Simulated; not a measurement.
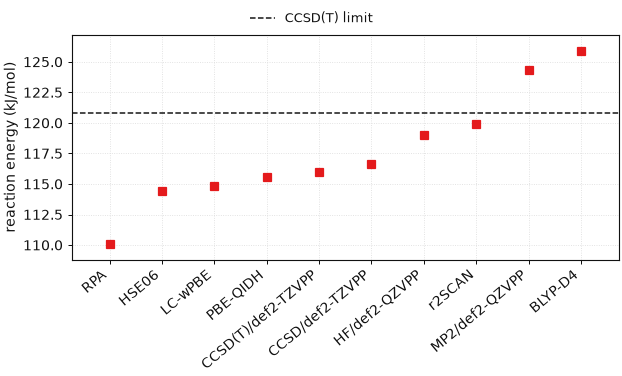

Electronic reaction energy of CH₂BFO (FB1CO1) + CH₄FIn (F[CH2][InH2]) → CH₄BInO ([InH2][B]1CO1) + CH₂F₂ (FCF) (SMILES in brackets) at several levels (functionals in def2-TZVPP unless a basis is named), isolated molecules at PBE0-D4 triple-zeta geometries, minima by their frequencies, no zero-point or thermal terms. The line is frozen-core CCSD(T) at the basis limit (MP2 extrapolated from triple and quadruple zeta, plus CCSD(T) less MP2 in a smaller set). RPA and PBE-QIDH hold a correlation term that converges slowly with the basis, so part of the distance to the limit is basis error. No dispersion term is added to HSE06, LC-wPBE, PBE-QIDH and r2SCAN. The distance of CCSD(T)/def2-TZVPP, CCSD/def2-TZVPP and MP2/def2-QZVPP to the limit includes basis error. Core potentials past Kr. The limit lies 4.9 kJ/mol from CCSD(T)/def2-TZVPP, so the line itself is uncertain by a part of that.

> Which level comes closest to the line (CCSD(T) limit), and which misses most?

Closest r2SCAN (119.9 kJ/mol), against 120.8 kJ/mol; farthest RPA (110.1 kJ/mol).

> Give the values.

| level | kJ/mol | less CCSD(T) limit |
| --- | --- | --- |
| RPA | 110.1 | −10.7 |
| HSE06 | 114.4 | −6.4 |
| LC-wPBE | 114.9 | −5.9 |
| PBE-QIDH | 115.6 | −5.2 |
| CCSD(T)/def2-TZVPP | 115.9 | −4.9 |
| CCSD/def2-TZVPP | 116.6 | −4.2 |
| HF/def2-QZVPP | 119.0 | −1.8 |
| r2SCAN | 119.9 | −0.9 |
| MP2/def2-QZVPP | 124.3 | 3.5 |
| BLYP-D4 | 125.9 | 5.1 |
| CCSD(T) limit | 120.8 | 0.0 |

Known limits of this run: outer-core shells are correlated without core-valence functions, which makes the correlated values less sure; spin-orbit coupling is left out, and with In it can shift these values.
